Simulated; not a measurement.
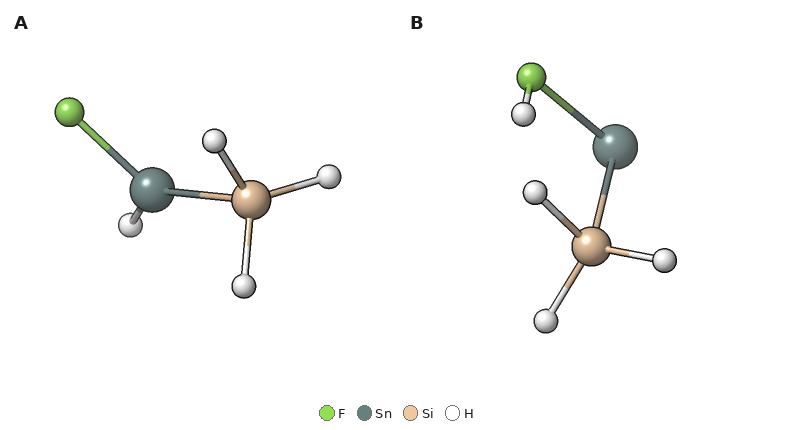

2 stationary structures of one formula. State: charge +1, singlet. Geometries: PBE-D4/def2-SVP. Electronic energies: PBE-D4/def2-SVP, without zero-point energy. No frequency run is at hand to confirm each as a minimum. Each is one conformer, not always the lowest.

> Which is lowest in energy, and by how much?

B is lowest (Cs); A lies 5.9 kcal/mol above it.

Cost: of two timed runs behind this (inputs of 7 atoms), the shorter took 13 s of wall time and the longer 37 s, on 2 threads of Arm Neoverse V1. The hosts were shared with other jobs. The program was a development build.
